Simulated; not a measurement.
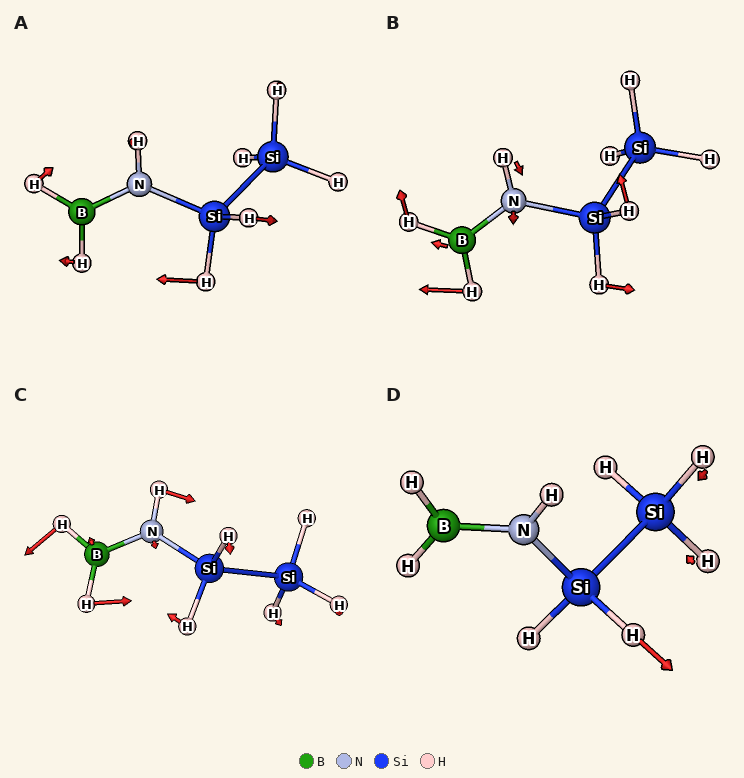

4 normal modes of one molecule or complex, as arrows. Harmonic vibrations computed with RKS PBE0-D4/def2-TZVP at a stationary point of the same level.

Match the panels to the wavenumbers 277 cm⁻¹, 742 cm⁻¹, 967 cm⁻¹, 2196 cm⁻¹.

Answer. A: 742 cm⁻¹, angle bending
B: 277 cm⁻¹
C: 967 cm⁻¹, H–B–N bending
D: 2196 cm⁻¹, Si–H stretching

Timing: a run of the PBE0-D4/def2-TZVP vibrational analysis behind this (12 atoms in its input) took 2 min of wall time on 4 threads of Arm Neoverse V2. The host was shared, and the program was a development build.
